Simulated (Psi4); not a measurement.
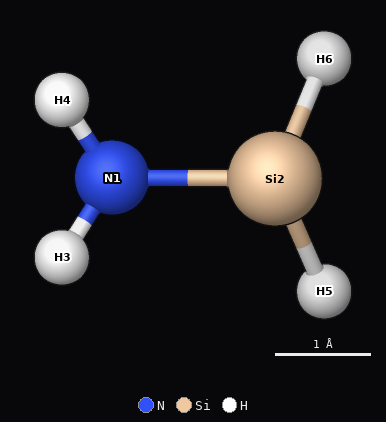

**Figure 1.** The starting structure (ball-and-stick view, seen at a tilt; atoms are numbered from 1 in the order of the input).

# Run report: SiNH4, molecular dynamics (part 1 of 2)

System: SiNH4, multiplicity 2, SMILES N[SiH2].
Method: wB97X-D/def2-SVP, UKS (Psi4 1.11).

The geometry comes from this level: PBE0-D4/def2-TZVP.

**Input file (h4nsi_ase.py)**
```python
import numpy as np
from ase.calculators.psi4 import Psi4
from ase.io import read
from ase import units
from ase.md.velocitydistribution import MaxwellBoltzmannDistribution, Stationary
from ase.md.verlet import VelocityVerlet

a = read('h4nsi.xyz')
calc = Psi4(atoms=a, method='wb97x-d', basis='def2-SVP', memory='1600MB', num_threads=1, charge=0, multiplicity=2, label='psi4-calc', reference='uks')
a.calc = calc

MaxwellBoltzmannDistribution(a, temperature_K=600.0, rng=np.random.default_rng(969))
Stationary(a)
dyn = VelocityVerlet(a, 0.25 * units.fs)
def show():
    ep, ek = a.get_potential_energy(), a.get_kinetic_energy()
    print(f'step {dyn.nsteps:3d}  Epot {ep:14.6f}  Ekin {ek:9.6f}  Etot {ep + ek:14.6f} eV  T {a.get_temperature():7.1f} K')
dyn.attach(show)
dyn.run(15)
```

**File h4nsi.xyz**
```
6
H4NSi
N     -0.062300    -0.863500     0.020900
Si     0.307400     0.815300     0.161600
H      0.565000    -1.475900    -0.476400
H     -0.503600    -1.346500     0.787600
H      0.657400     1.307800    -1.204100
H     -0.921600     1.498900     0.664300
```

Machine: 1 thread of Intel Xeon (Sapphire Rapids), 16 GiB of memory available, shared host.

Launch command:
```bash
python h4nsi_ase.py
```

**Output**
```
gradient() will perform analytic gradient computation.

   => Loading Basis Set <=

    Name: DEF2-SVP
    Role: ORBITAL
    Keyword: BASIS

   => WB97X-D: Empirical Dispersion <=

    Chai and Head-Gordon Dispersion Correction

        s6 =       1.000000

         ---------------------------------------------------------
                                   SCF
                              UKS Reference
                        1 Threads,   1525 MiB Core
         ---------------------------------------------------------

  ==> Geometry <==

    Molecular point group: c1
    Full point group: C1

    Geometry (in Angstrom), charge = 0, multiplicity = 2:

       Center              X                  Y                   Z               Mass
    ------------   -----------------  -----------------  -----------------  -----------------
         N           -0.200431129455    -1.093513621662    -0.046617363425    14.003074004430
         SI           0.131993523044     0.583360699261     0.043657727630    27.976926534650
         H            0.356929131482    -1.676701541596    -0.642797113819     1.007825032230
         H           -0.667408260135    -1.636344748216     0.678527987797     1.007825032230
         H            0.581912612932     1.128702776303    -1.258551652154     1.007825032230
         H           -1.150674553289     1.184083324280     0.658613072997     1.007825032230

  Running in c1 symmetry.

  Rotational constants: A =      3.05966  B =      0.46780  C =      0.42098 [cm^-1]
  Rotational constants: A =  91726.27535  B =  14024.35013  C =  12620.53531 [MHz]
  Nuclear repulsion =   57.603655249067828

  Charge       = 0
  Multiplicity = 2
  Electrons    = 25
  Nalpha       = 13
  Nbeta        = 12

  ==> Algorithm <==

  SCF Algorithm Type is DF.
  DIIS enabled.
  MOM disabled.
  Fractional occupation disabled.
  Guess Type is SAD.
  Energy threshold   = 1.00e-08
  Density threshold  = 1.00e-08
  Integral threshold = 1.00e-12

  ==> Primary Basis <==

  Basis Set: DEF2-SVP
    Blend: DEF2-SVP
    Number of shells: 26
    Number of basis functions: 52
    Number of Cartesian functions: 54
    Spherical Harmonics?: true
    Max angular momentum: 2

  ==> DFT Potential <==

   => LibXC <=

    Version 7.1.2

   => Composite Functional: WB97X-D <=

    wB97X-D Hyb-GGA Exchange-Correlation Functional

    Deriv               =              1
    GGA                 =           TRUE
    Meta                =          FALSE

    Exchange Hybrid     =           TRUE
    MP2 Hybrid          =          FALSE

   => Exchange-Correlation Functionals <=

    1.0000   wB97X-D range-separated functional

   => Exact (HF) Exchange <=

    0.7780            HF,LR [omega = 0.2000]
    0.2220               HF

   => LibXC Density Thresholds  <==

    XC_HYB_GGA_XC_WB97X_D:  1.00E-14

   => Molecular Quadrature <=

    Radial Scheme          =       TREUTLER
    Pruning Scheme         =           NONE
    Nuclear Scheme         =       TREUTLER

    Blocking Scheme        =         OCTREE
    BS radius alpha        =              1
    Pruning alpha          =              1
    Radial Points          =             75
    Spherical Points       =            302
    Total Points           =         130504
    Total Blocks           =           1048
    Max Points             =            256
    Max Functions          =             52
    Weights Tolerance      =       1.00E-15

   => Loading Basis Set <=

    Name: (DEF2-SVP AUX)
    Role: JKFIT
    Keyword: DF_BASIS_SCF

  ==> Integral Setup <==

  DFHelper Memory: AOs need 0.018 GiB; user supplied 0.942 GiB.
  SCF_SUBTYPE=INCORE selected. In-core MEM_DF algorithm will be used.
  Using in-core AOs.

  ==> MemDFJK: Density-Fitted J/K Matrices <==

    J tasked:                   Yes
    K tasked:                   Yes
    wK tasked:                  Yes
    Omega:                2.000E-01
    Memory [MiB]:               964
    Algorithm:                 Core
    Schwarz Cutoff:           1E-12
    Mask sparsity (%):       0.0740
    Fitting Condition:        1E-10

   => Auxiliary Basis Set <=

  Basis Set: (DEF2-SVP AUX)
    Blend: DEF2-UNIVERSAL-JKFIT
    Number of shells: 87
    Number of basis functions: 277
    Number of Cartesian functions: 328
    Spherical Harmonics?: true
    Max angular momentum: 4

  Cached 100.0% of DFT collocation blocks in 0.175 [GiB].

  Minimum eigenvalue in the overlap matrix is 2.0269879775E-02.
  Reciprocal condition number of the overlap matrix is 4.3763057364E-03.
    Using symmetric orthogonalization.

  ==> Pre-Iterations <==

  SCF Guess: Superposition of Atomic Densities via on-the-fly atomic UHF (no occupation information).

   -------------------------
    Irrep   Nso     Nmo
   -------------------------
     A         52      52
   -------------------------
    Total      52      52
   -------------------------

  ==> Iterations <==

                           Total Energy        Delta E     RMS |[F,P]|

   @DF-UKS iter SAD:  -345.90093565831108   -3.45901e+02   0.00000e+00
   @DF-UKS iter   1:  -346.30767967678491   -4.06744e-01   1.09598e-02 ADIIS/DIIS
   @DF-UKS iter   2:  -346.28759284676221    2.00868e-02   1.15957e-02 ADIIS/DIIS
   @DF-UKS iter   3:  -346.45243617766266   -1.64843e-01   6.36053e-04 ADIIS/DIIS
   @DF-UKS iter   4:  -346.45322014837075   -7.83971e-04   1.70329e-04 ADIIS/DIIS
   @DF-UKS iter   5:  -346.45330834696261   -8.81986e-05   4.37478e-05 DIIS
   @DF-UKS iter   6:  -346.45331916940995   -1.08224e-05   1.45362e-05 DIIS
   @DF-UKS iter   7:  -346.45332131262290   -2.14321e-06   4.20014e-06 DIIS
   @DF-UKS iter   8:  -346.45332148209889   -1.69476e-07   1.34124e-06 DIIS
   @DF-UKS iter   9:  -346.45332149954493   -1.74460e-08   3.88046e-07 DIIS
   @DF-UKS iter  10:  -346.45332150085261   -1.30768e-09   1.23371e-07 DIIS
   @DF-UKS iter  11:  -346.45332150100631   -1.53705e-10   3.54131e-08 DIIS
   @DF-UKS iter  12:  -346.45332150101740   -1.10845e-11   1.04795e-08 DIIS
   @DF-UKS iter  13:  -346.45332150101814   -7.38964e-13   3.18043e-09 DIIS
  Energy and wave function converged.

  ==> Post-Iterations <==

   Electrons on quadrature grid:
      Nalpha   =   12.9999977252 ; deviation = -2.275e-06
      Nbeta    =   11.9999984590 ; deviation = -1.541e-06
      Ntotal   =   24.9999961842 ; deviation = -3.816e-06

   @Spin Contamination Metric:   2.165943452E-03
   @S^2 Expected:                7.500000000E-01
   @S^2 Observed:                7.521659435E-01
   @S   Expected:                5.000000000E-01
   @S   Observed:                5.000000000E-01

    Orbital Energies [Eh]
    ---------------------

    Alpha Occupied:

       1A    -66.261123     2A    -14.436260     3A     -5.394467
       4A     -3.744259     5A     -3.742012     6A     -3.740660
       7A     -0.945424     8A     -0.623841     9A     -0.585996
      10A     -0.480198    11A     -0.422442    12A     -0.391459
      13A     -0.242691

    Alpha Virtual:

      14A      0.099586    15A      0.151701    16A      0.152051
      17A      0.199929    18A      0.207237    19A      0.264208
      20A      0.406259    21A      0.457544    22A      0.468641
      23A      0.531922    24A      0.556916    25A      0.596035
      26A      0.629336    27A      0.669765    28A      0.722294
      29A      0.787480    30A      0.846866    31A      0.883731
      32A      0.942186    33A      0.990376    34A      1.053824
      35A      1.083652    36A      1.361017    37A      1.567871
      38A      1.609284    39A      1.680462    40A      1.724079
      41A      1.760213    42A      1.836974    43A      1.966060
      44A      2.095704    45A      2.214769    46A      2.236857
      47A      2.260078    48A      2.614114    49A      2.678490
      50A      2.860089    51A      3.175410    52A      3.369647

    Beta Occupied:

       1A    -66.258389     2A    -14.432791     3A     -5.391472
       4A     -3.740230     5A     -3.738813     6A     -3.736507
       7A     -0.936069     8A     -0.608348     9A     -0.582532
      10A     -0.468982    11A     -0.412465    12A     -0.360053

    Beta Virtual:

      13A      0.002710    14A      0.107677    15A      0.158568
      16A      0.165209    17A      0.206497    18A      0.210771
      19A      0.265057    20A      0.407390    21A      0.476402
      22A      0.484580    23A      0.539935    24A      0.587324
      25A      0.605516    26A      0.646639    27A      0.676034
      28A      0.752238    29A      0.792735    30A      0.853678
      31A      0.896637    32A      0.953001    33A      0.994375
      34A      1.057305    35A      1.092871    36A      1.365282
      37A      1.576577    38A      1.616483    39A      1.688732
      40A      1.728890    41A      1.767708    42A      1.838956
      43A      1.967027    44A      2.103120    45A      2.218193
      46A      2.246183    47A      2.266806    48A      2.625231
      49A      2.688957    50A      2.866510    51A      3.180744
      52A      3.372718

    Final Occupation by Irrep:
              A
    DOCC [    12 ]
    SOCC [     1 ]
    NA   [    13 ]
    NB   [    12 ]

  @DF-UKS Final Energy:  -346.45332150101814

   => Energetics <=

    Nuclear Repulsion Energy =             57.6036552490678275
    One-Electron Energy =                -592.1728315941627443
    Two-Electron Energy =                 208.9809147044386748
    DFT Exchange-Correlation Energy =     -20.8641436815935180
    Empirical Dispersion Energy =          -0.0009161787684043
    VV10 Nonlocal Energy =                  0.0000000000000000
    Total Energy =                       -346.4533215010181948

  UHF NO Occupations:
  HONO-2 :   11  A 1.9998831
  HONO-1 :   12  A 1.9991350
  HONO-0 :   13  A 1.0000000
  LUNO+0 :   14  A 0.0008650
  LUNO+1 :   15  A 0.0001169
  LUNO+2 :   16  A 0.0000402
  LUNO+3 :   17  A 0.0000301

Computation Completed

Properties will be evaluated at   0.000000,   0.000000,   0.000000 [a0]

Properties computed using the SCF density matrix

 Multipole Moments:

 ------------------------------------------------------------------------------------
     Multipole            Electronic (a.u.)      Nuclear  (a.u.)        Total (a.u.)
 ------------------------------------------------------------------------------------

 L = 1.  Multiply by 2.5417464519 to convert [e a0] to [Debye]
 Dipole X            :          0.8655529           -0.8208019            0.0447510
 Dipole Y            :          0.2561496           -0.9218193           -0.6656697
 Dipole Z            :          0.4854769           -0.5278403           -0.0423634
 Magnitude           :                                                    0.6685158

 ------------------------------------------------------------------------------------

	total time  =          4 seconds =       0.07 minutes

         ------------------------------------------------------------
                                   SCF GRAD
         ------------------------------------------------------------

  ==> Geometry <==

    Molecular point group: c1
    Full point group: C1

    Geometry (in Angstrom), charge = 0, multiplicity = 2:
```

The Psi4 run behind this (6 atoms in its input) needed 94 s of wall time on one thread of Intel Xeon Platinum 8488C (Sapphire Rapids). The machine was shared, so the time is rough.
